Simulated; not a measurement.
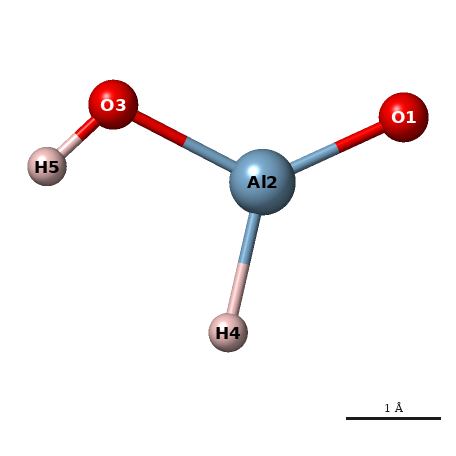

The view is orthographic, and the bar gives the scale. Charge −1, singlet. Computed geometry: PBE-D4/def2-SVPD optimisation. No frequency run is at hand to confirm it as a minimum.

Give an XYZ file in the frame of the picture: x to the right, y up, z towards the viewer, origin at the mean of the atomic positions.

```xyz
5
AlH2O2
O    2.05   0.67  -0.33
Al   0.55  -0.02  -0.08
O   -1.04   0.81   0.15
H    0.18  -1.62   0.00
H   -1.74   0.15   0.27
```

Cost: a run of the calculation behind this (5 atoms in its input) took 17 s (wall time) on 2 threads of Intel Xeon at 2.5 GHz. The host was shared with other jobs. The program was a development build.
